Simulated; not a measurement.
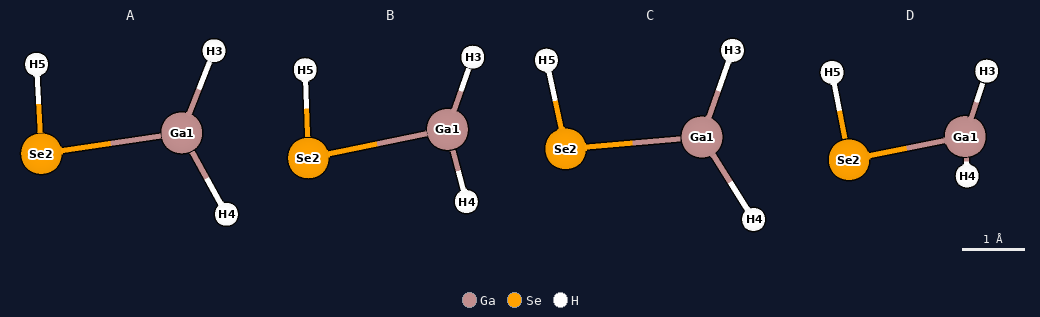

4 geometries from one relaxation of GaH$_{3}$Se, in shuffled order. The picture is a ball-and-stick view, seen at a tilt.

The run was meant to prepare an end point of a later path (hydrogen shift) calculation, from a guessed geometry; whether the relaxed structure still is that end point isn't judged here.

Theory: UKS revPBE/def2-mTZVP. Settings: collinear spin; force threshold 0.02 eV/Å; at most 50 steps.

> Order the frames from highest to lowest energy.

D, B, A, C. They are steps 0, 3, 5, 9, at +35.347 eV, +1.686 eV, +0.191 eV relative to the last. H4 moves most after the best rigid fit: 1.06 Å. Largest moves by element: H 1.06 Å, Se 0.65 Å, Ga 0.12 Å. Among the contacts that change: Se2–H4 1.934 → 3.341 Å, Ga1–H4 0.666 → 1.578 Å, Ga1–Se2 1.931 → 2.358 Å, Ga1–H3 1.340 → 1.578 Å. Among the angles between lasting bonds that change: Se2–Ga1–H4 80.4° → 114.7°, H3–Ga1–H4 153.9° → 126.8°. Among other motions, groups turn about Ga1–Se2 by about 45°. Over 9 geometry steps the energy falls by 35.347 eV. Largest force component: 130 eV/Å at the start, 0.008 eV/Å at the end.

Timing: the revPBE/def2-mTZVP relaxation behind this (5 atoms in its input) needed 15 s (wall time) on 2 threads of Arm Neoverse V2, with a peak memory of 0.17 GiB. Launch command: `dft run input.yaml --threads 2 --pin off --max-ram 3072MiB --backend cpu --events-out ev --progress --plain --runs-dir out`. The host was shared with other jobs. The program was a development build.
